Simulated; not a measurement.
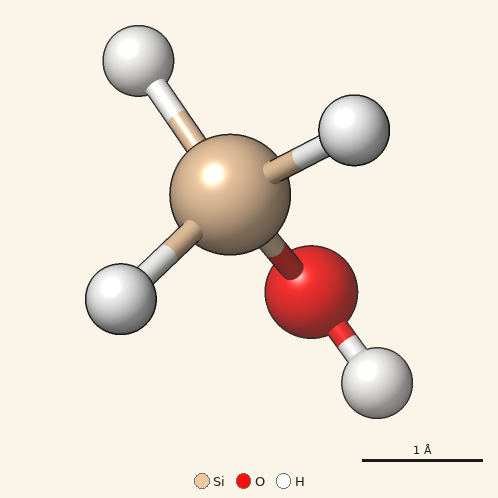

The picture shows a molecular structure as a ball-and-stick model. Every bond is drawn as one stick, whatever its order.

The computed structure is the end point of a PBE0-D4/def2-TZVP optimisation.

> Count the atoms of each element.

H4OSi, 6 atoms: 4 hydrogen, 1 oxygen and 1 silicon.

> How many atoms are distinct by symmetry?

5: 1 Si, 1 O, 2 H, 1 H, 1 H.

The PBE0-D4/def2-TZVP relaxation behind this (6 atoms in its input) took 3.5 s of wall time on 4 threads of Intel Xeon at 2.5 GHz. The host was shared with other jobs. The program was a development build.
